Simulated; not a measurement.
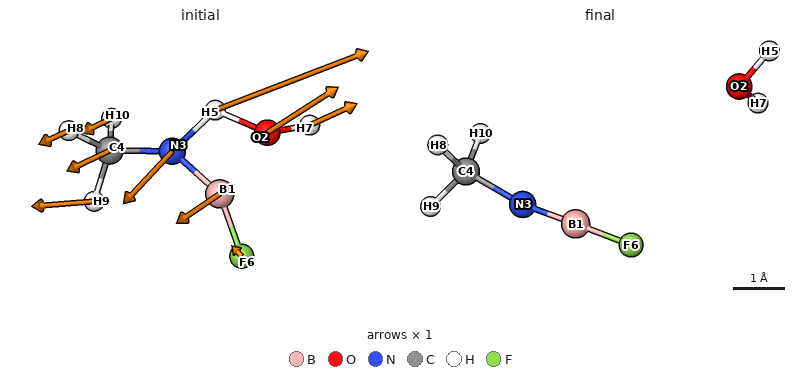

The structure of CH5BFNO (coarse preliminary run) before (left) and after (right) a saddle-point search, at one scale. The orange arrows give the displacements, at their true length.

A ball-and-stick model, seen at a tilt.

The reaction that was planned forms O2–H5 and breaks B1–O2, N3–H5 (atoms numbered from 1 in input order).

Computed with an electronic-structure code, RKS PBE0-D4/def2-SVP.

The input:
```yaml
crystal:
  periodic: [false, false, false]
  atoms:
    - {symbol: B, position_ang: [-0.248330, -1.089323, -0.203390]}
    - {symbol: O, position_ang: [1.336745, -1.491401, -0.817837]}
    - {symbol: N, position_ang: [0.053018, 0.179165, 0.093108]}
    - {symbol: C, position_ang: [-0.506676, 1.334435, 0.707968]}
    - {symbol: H, position_ang: [1.197141, -0.272275, -0.444937]}
    - {symbol: F, position_ang: [-1.160625, -2.033448, -0.212362]}
    - {symbol: H, position_ang: [1.311918, -1.634673, -1.773920]}
    - {symbol: H, position_ang: [0.070873, 1.635068, 1.600179]}
    - {symbol: H, position_ang: [-1.549801, 1.173750, 1.030512]}
    - {symbol: H, position_ang: [-0.504264, 2.198801, 0.020679]}
basis:
  gaussian: {orbitals: def2-SVP}
hamiltonian: {xc: pbe0, dispersion: d4}
saddle:
  f_tol: 0.04
  max_steps: 70
  order_check: false
  mode_guess:
    - [-0.9074, 0.2302, 0.3517]
    - [0.7985, 0.7204, -0.0610]
    - [-0.8522, 0.3363, 0.4008]
    - [0.0000, 0.0000, 0.0000]
    - [0.9611, -1.2869, -0.6915]
    - [0.0000, 0.0000, 0.0000]
    - [0.0000, 0.0000, 0.0000]
    - [0.0000, 0.0000, 0.0000]
    - [0.0000, 0.0000, 0.0000]
    - [0.0000, 0.0000, 0.0000]
```

What changed between the two?

The relaxation stopped without meeting its thresholds, so the last structure isn't shown to be converged. The atom that moves furthest after the best rigid fit is H5 (3.74 Å). By element the largest moves are H 3.74 Å, O 1.93 Å, N 1.60 Å, B 1.21 Å, C 1.09 Å, F 0.32 Å. Near-neighbour distances that change, for instance: N3–H5 1.343 → 6.557 Å, B1–H5 1.678 → 5.766 Å, B1–O2 1.747 → 4.831 Å, O2–H5 1.283 → 0.964 Å. Among the angles between lasting bonds that change: N3–B1–F6 147.2° → 178.9°, B1–N3–C4 141.0° → 170.0°, H5–O2–H7 115.2° → 104.2°. The search stopped after 70 steps with a largest force component of 0.16 eV/Å and a curvature of 0.10 eV/Å² along the mode that it followed. The run took about 11 core-minutes on a shared host.
